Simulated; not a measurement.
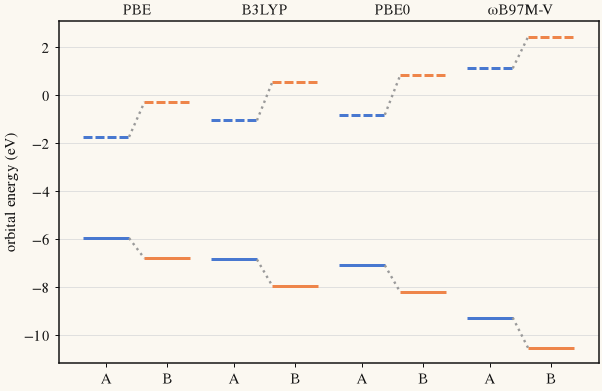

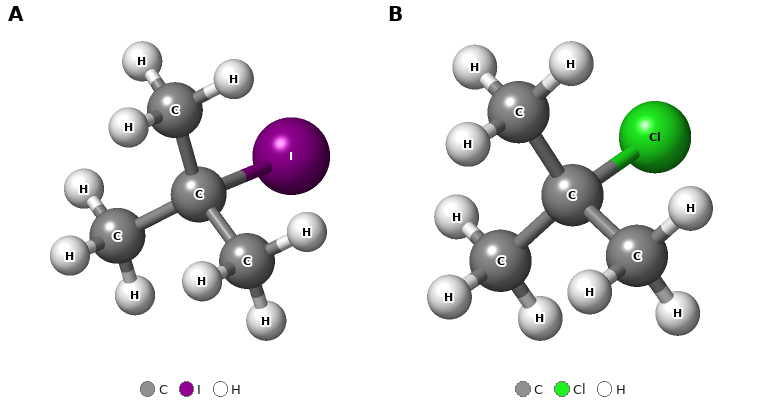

One change: A, C₄H₉I (SMILES CC(C)(C)I), becomes B, C₄H₉Cl (SMILES CC(C)(C)Cl). I on C is replaced by Cl. HOMO (solid) and LUMO (dashed) computed in def2-TZVPP at PBE0-D4/def2-TZVP geometries, both minima by their frequencies, gas phase. Empty levels above zero depend strongly on the basis.

> What does the change do to HOMO and LUMO?

PBE: the HOMO falls by 0.85 eV, the LUMO rises by 1.45 eV, and the separation goes from 4.22 to 6.52 eV. B3LYP: the HOMO falls by 1.10 eV, the LUMO rises by 1.60 eV, and the separation goes from 5.80 to 8.50 eV. PBE0: the HOMO falls by 1.12 eV, the LUMO rises by 1.64 eV, and the separation goes from 6.27 to 9.04 eV. ωB97M-V: the HOMO falls by 1.27 eV, the LUMO rises by 1.31 eV, and the separation goes from 10.39 to 12.97 eV.

> Do the functionals agree on the effect?

They agree on the direction for both levels; the HOMO shift lies between −1.27 and −0.85 eV and the LUMO shift between 1.31 and 1.64 eV, while the separations themselves differ by up to 6.4 eV between functionals.

Note: core potentials past krypton; spin-orbit coupling is left out, and with I it can shift these values.
